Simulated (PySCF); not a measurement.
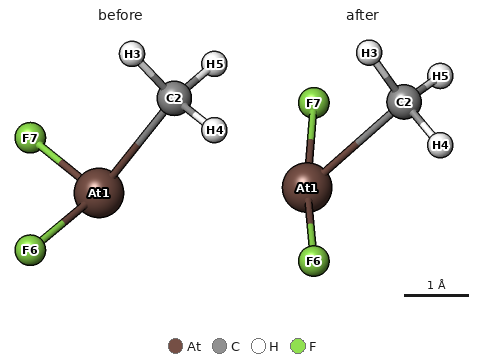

The structure of CH₃AtF₂ before (left) and after (right) a relaxation, at one scale.

The picture is a ball-and-stick view, seen from a free direction.

These are results of RKS PBE, At def2-SVP with ECP60, C def2-SVP, H def2-SVP, F def2-SVP; non-relativistic Hamiltonian with scalar-relativistic core potentials; density fitting (PySCF), not measurements. Set-up: symmetry kept (Cs).

Q: What changed between the two?

A: Over 13 geometry steps the energy falls by 125.3 kcal/mol. Largest force component: 10 eV/Å at the start, 0.0087 eV/Å at the end. The largest moves after the best rigid fit, 0.93 Å, are those of F6 and F7. By element the largest moves are F 0.93 Å, At 0.54 Å, H 0.37 Å, C 0.20 Å. Some distances before and after: At1–F6 1.858 → 2.131 Å, At1–C2 2.185 → 2.255 Å, C2–H3 1.090 → 1.103 Å. Among the angles between lasting bonds that change: F6–At1–F7 108.9° → 171.8°, C2–At1–F6 108.9° → 85.9°, At1–C2–H4 109.5° → 103.7°. Cost: 36 s on 2 threads of Arm Neoverse V1 (shared host), peak memory 0.62 GiB.
